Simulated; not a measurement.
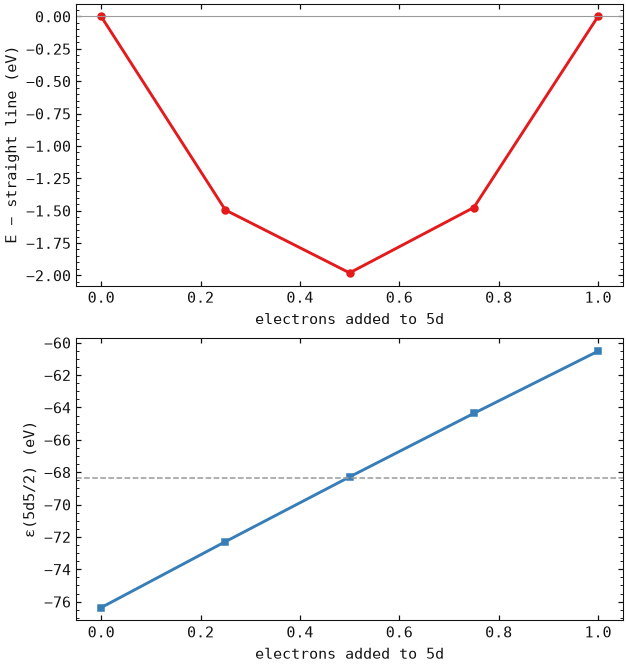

Method: Dirac Kohn-Sham, PBE, spin-unpolarised, spherical densities, point nucleus; computed with the in-house radial solver. The occupation of the 5d shell is varied from Fr²⁺ ([Xe] 4f14 5d9 6s2 6p6 (5d3/2: 4, 5d5/2: 5)) to Fr⁺ ([Rn]), with spherical fractional occupations. The plot shows the total energy less the straight line between the end points, and the eigenvalue of 5d5/2 (the dashed line is minus the energy to take the whole electron out).

**Is the energy convex or concave in the occupation, and by how much?**

The curve is convex (below the straight line), with the largest deviation among the points computed, −1.98 eV, at 0.5. The end points differ by 68.3 eV, the energy to take the electron out. The eigenvalue, which is the slope of the energy (Janak's theorem), moves from −76.4 eV at 0 to −60.5 eV at 1; for a straight line it would stay constant, and a parabola would sag by an eighth of this change, scaled to a whole electron, 1.98 eV. Convexity is the mark of the delocalisation error, which puts fractional charges too low; for p, d and f shells the spherical spreading of the fraction adds to it. The shell lies under occupied ones, so the straight line is a guide here rather than an exact condition.

Run times: 5 timed runs behind this needed 0.19 to 0.2 s of wall time each (median 0.2 s), on one thread (processor not recorded).
